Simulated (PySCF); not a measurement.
Single-point calculation, with input and output: ZnNH2Cl

- system: ZnNH2Cl, SMILES [NH2][Zn][Cl]
- method: MP2/cc-pVTZ, RHF (PySCF 2.14.0)

The geometry comes from this level: PBE0-D4/def2-TZVP.

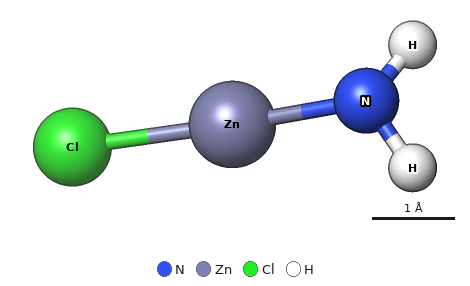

**Figure 1.** The structure (ball-and-stick view, seen at a tilt). Sticks mark near contacts. Bond lengths as drawn: Cl–Zn 2.09 Å, H–N 1.01 Å and N–Zn 1.81 Å.

### The input (job.py)
```python
from pyscf import gto, mp

system = gto.M(
    atom='''
N     -0.853400     1.433735    -0.721119
Zn     1.147064    -1.083569     0.461282
Cl     3.707832    -3.821593     1.722296
H     -2.042983     0.953178    -2.136902
H     -1.864404     2.378787     0.596020
''',
    verbose=3,
    basis='cc-pvtz',
    max_memory=1860,
    unit='bohr',
)

calc0 = system.RHF()
calc0.conv_tol = 1e-10
calc0.kernel()
if not calc0.converged:
    calc0 = calc0.newton().run(calc0.mo_coeff, calc0.mo_occ)

pt = mp.MP2(calc0, frozen=11).run()
etot = pt.e_tot
print('E = %.10f Eh' % etot)
```

Run as:
```bash
OMP_NUM_THREADS=1 python job.py
```

### Output
```
converged SCF energy = -2293.0672962303
E(RMP2) = -2294.37090524925  E_corr = -1.30360901894949
E(SCS-RMP2) = -2294.28088644328  E_corr = -1.21359021298616
E = -2294.3709052492 Eh
```

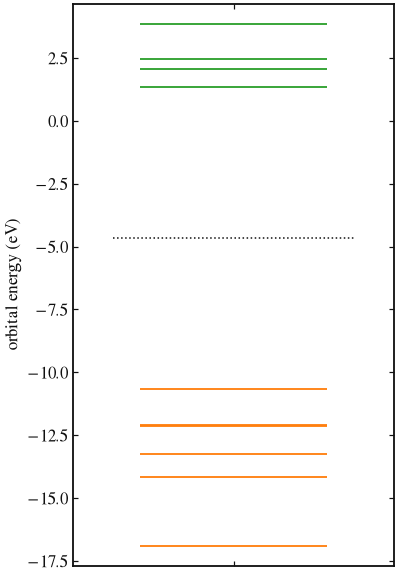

**Figure 2.** Orbital energies near the frontier (SCF reference); the dotted line parts filled from empty levels, and levels within 0.02 eV of each other stand side by side. Highest filled −10.68 eV, lowest empty 1.33 eV, 12.01 eV apart.

### Key numbers

| quantity | value |
| --- | --- |
| outcome | converged |
| total energy | −2294.370905 hartree |
| SCF energy | −2293.067296 hartree |
| correlation energy | −1.303609 hartree |
| basis functions | 160 |
| HOMO of the SCF reference | −10.68 eV |
| LUMO of the SCF reference | 1.33 eV |
| hardware | 1 thread of Arm Neoverse V1, 24 GiB of memory available, shared host |
| wall time | 17 s |
| peak memory | 0.99 GiB |
